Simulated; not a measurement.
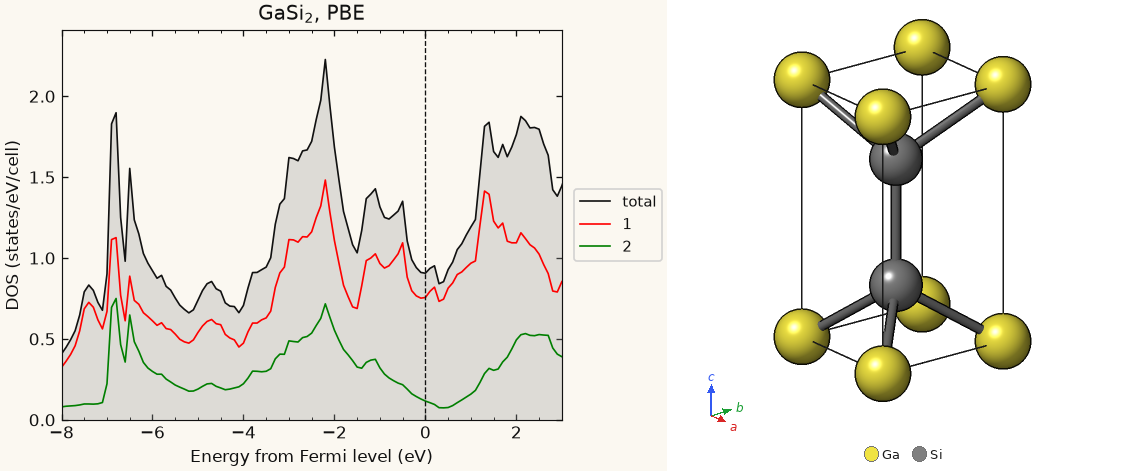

Density of states, beside the structure. Energies are counted from the Fermi level. The partial curves are projected on Löwdin-orthogonalised atomic shells.

System: GaSi$_{2}$, space group P-6m2, 3 atoms in the cell.

Method: DFT PBE, scalar-relativistic, plane waves, PAW, no spin polarisation, 12×12×10 k mesh, 420 eV cutoff, Gaussian smearing of 0.1 eV.

Q: The numbered curves are projections. Which is which? The candidates: Ga, Si.

A: 1 is Si; 2 is Ga.

Q: What is the density of states at the Fermi level?

A: It is a metal. The density of states at the Fermi level is about 0.93 per eV and cell (mean within 0.25 eV), or 0.31 per atom.

The structure is an invented one, so it need not be a known or stable phase.

Cost: the PBE single point behind this (3 atoms in its input) needed 54 s of wall time on one thread of Arm Neoverse V2, with a peak memory of 0.42 GiB. The host was shared, and the program was a development build.
